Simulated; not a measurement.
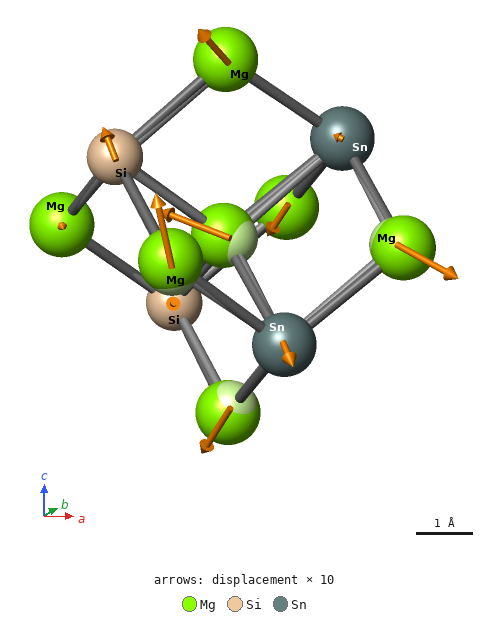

A relaxation of a crystal of Mg64Si28Sn4 (a generated structure). The starting structure is drawn faded, the final one solid; orange arrows show the displacements, 10 times their true length.

The picture is a ball-and-stick view of the atoms within 4.2 Å of the atom that moves most (axes of the cell of the calculation (origin shifted)), seen slightly off an axis.

Method: DFT, PBEsol, PAW, plane waves. Set-up: plane-wave cutoff 420 eV; k-point mesh 1 × 1 × 1; mesh shifted by (0.25, 0.25, 0.25); no spin polarisation; cell relaxed at fixed shape; force threshold 0.03 eV/Å; at most 80 steps.

**Atoms of which element are displaced furthest, and by how much?**

Magnesium: up to 0.15 Å, against 0.09 Å for silicon.

**What did the optimiser do to the structure, and how much energy did it gain?**

A Mg atom moves most relative to the cell: 0.15 Å roughly along [−3 1 1]. By element the largest moves are Mg 0.15 Å, Si 0.09 Å, Sn 0.06 Å. The volume changes by +0.2 %, with a = b = c 12.750 → 12.757 Å (+0.1 %). Among the contacts that change: Mg–Sn 2.665 → 2.849 Å, Mg–Sn 2.700 → 2.848 Å, Mg–Sn 2.715 → 2.858 Å, Mg–Sn 2.758 → 2.849 Å. Bond angles that change, for instance: Si–Mg–Si 108.4° → 113.1°, Sn–Mg–Sn 109.8° → 105.5°. The space group (tolerance 0.01 Å) goes from P1 (No. 1) to P-1 (No. 2). The energy falls by 12.6 meV per atom in 3 geometry steps. The largest force component goes from 1 to 0.016 eV/Å. Pressure: 0.28 GPa at the start and 0.01 GPa at the end. Cost: 7.8 s on 1 × NVIDIA H100 80GB HBM3 with 4 threads of AMD EPYC 7R13 Processor, peak memory 1.7 GiB.
